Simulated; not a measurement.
# Cl$_{3}$GeHO···NH$_{3}$: what the fields show

Input file:

```
crystal:
  periodic: [false, false, false]
  atoms:
    - { symbol: Ge, position_ang: [-0.069799, 0.10947, 0.051859] }
    - { symbol: O, position_ang: [-0.136694, 0.245104, 1.822939] }
    - { symbol: H, position_ang: [-1.026893, -0.019266, 2.142247] }
    - { symbol: Cl, position_ang: [1.937002, 0.378652, -0.669534] }
    - { symbol: Cl, position_ang: [-1.185661, 1.798433, -0.72537] }
    - { symbol: Cl, position_ang: [-1.107204, -1.60887, -0.764337] }
    - { symbol: "N", position_ang: [1.462282, -2.296366, 1.312338] }
    - { symbol: H, position_ang: [0.702252, -2.634764, 0.712167] }
    - { symbol: H, position_ang: [2.160253, -1.831555, 0.717842] }
    - { symbol: H, position_ang: [1.077964, -1.590938, 1.975149] }
basis:
  gaussian: { orbitals: def2-SVP }
hamiltonian:
  xc: pbe
  dispersion: d4
relax:
  f_tol: 0.03
  max_steps: 50
output:
  orbitals: {}
```

Run with:

```sh
dft run input.yaml --threads 4 --pin off --max-ram 5120MiB --backend cpu --events-out ev --progress --plain --runs-dir out
```

The fields are those of the run's last geometry, not of the input's.

All numbers below come from an electronic-structure code, RKS PBE-D4/def2-SVP.

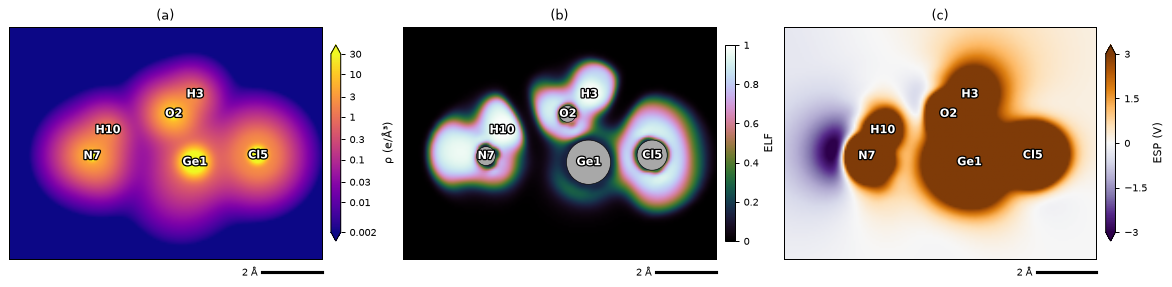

Figure 1. (a) total electron density; (b) ELF; (c) electrostatic potential on the plane of atoms Ge1, O2 and H3. Grey discs cover the atomic cores in the ELF map.

Q: Describe what can be read from this map.

A: The section cuts through Ge, O, H, Cl and N sites.
O2···H10 (2.28 Å): the density falls to about 0.09 e/Å³ on the way; the ELF dips to about 0.05 between them; by its geometry a hydrogen bond between the two molecules, with no shared pair.
Ge–O (1.78 Å): ρ is about 0.97 e/Å³ halfway; the ELF peaks at about 0.85 in the valence shell of O, 0.6 Å from its nucleus, and is about 0.35 at the midpoint.
Ge–Cl (2.16 Å): ρ at the midpoint is about 0.72 e/Å³; the ELF peaks at about 0.80 in the valence shell of Cl, 0.8 Å from its nucleus, and is about 0.65 at the midpoint.
O–H (0.98 Å): ρ is about 3.5 e/Å³ halfway; the ELF climbs to about 1 towards the hydrogen, as it does in any bond to H (a covalent bond by its length).
N–H (1.03 Å): ρ at the midpoint is about 2.7 e/Å³; the ELF climbs to about 1 towards the hydrogen: a covalent bond by its length.
The ELF also peaks beside Cl5, N7 and O2, away from the bonds: lone-pair regions.
Outside the dense part of the complex the potential is most negative (−3.2 V) near N7.

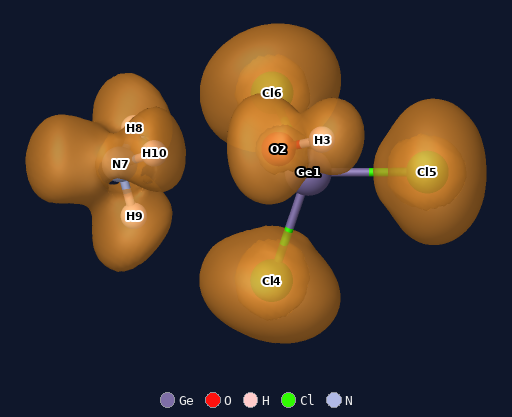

Figure 2. Isosurface of the ELF at 0.75 (orange), seen from one side. Core shells and regions of very low density are left out.

Q: What do the ELF domains correspond to?

A: At this value the surface marks out three regions wrapped around Cl (the valence shell of each), one joined region spread over several atoms (H, N), in which their bonds and any lone pairs are merged and one joined region spread over several atoms (H, O), in which their bonds and any lone pairs are merged.

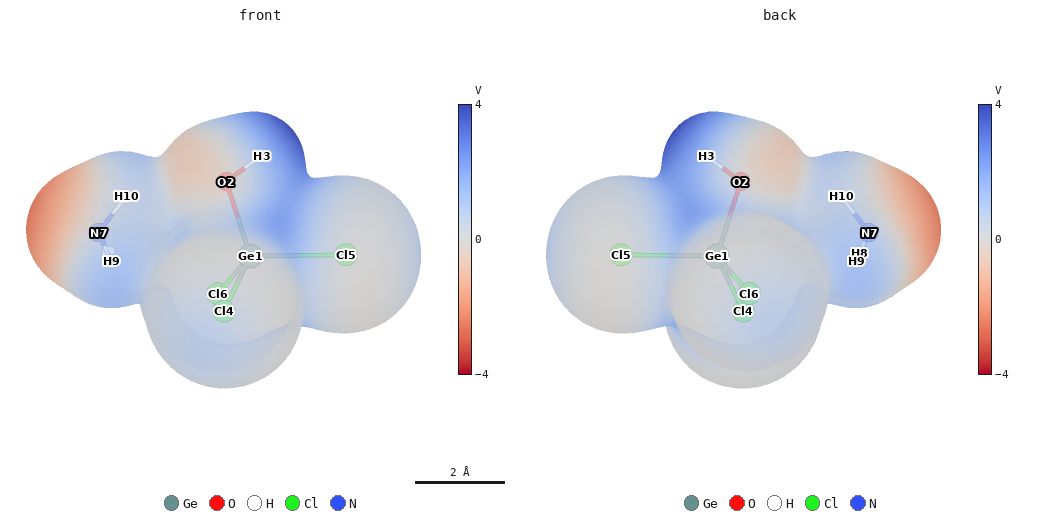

Figure 3. The electrostatic potential painted on the density surface at 0.004 e/bohr³, seen from the front and from behind; the colour scale runs from red (negative) to blue (positive).

Q: Describe the electrostatic potential map.

A: The most negative region (about −2.4 V) lies over N7, the most positive (about +3.7 V) over H3. Cl4 shows a σ-hole: about +0.8 V at the tip opposite its bond, against about +0.3 V on its flanks. Cl5 shows a σ-hole: about +0.7 V at the tip opposite its bond, against about +0.1 V on its flanks. N7 is a likely acceptor of a hydrogen bond.

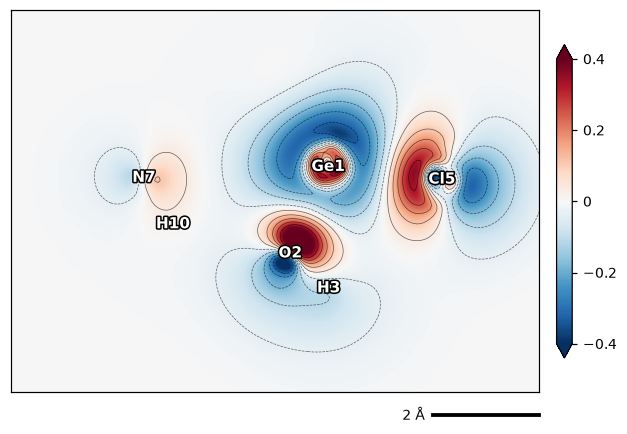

Figure 4. The LUMO on the plane of atoms O2, Ge1 and Cl5 (values in Å⁻³ᐟ²; the overall sign is arbitrary).

Q: What is the character of this orbital?

A: It lies mainly on Ge1 (about 30 %), Cl4 (about 20 %), Cl6 (about 20 %), Cl5 (about 15 %) and O2 (about 10 %). Its energy is −3.03 eV.

Timing: the PBE-D4/def2-SVP relaxation behind this (10 atoms in its input) took 45 s of wall time on 4 threads of Arm Neoverse V2, with a peak memory of 0.22 GiB. The host was shared, so the time is rough. The program was a development build.
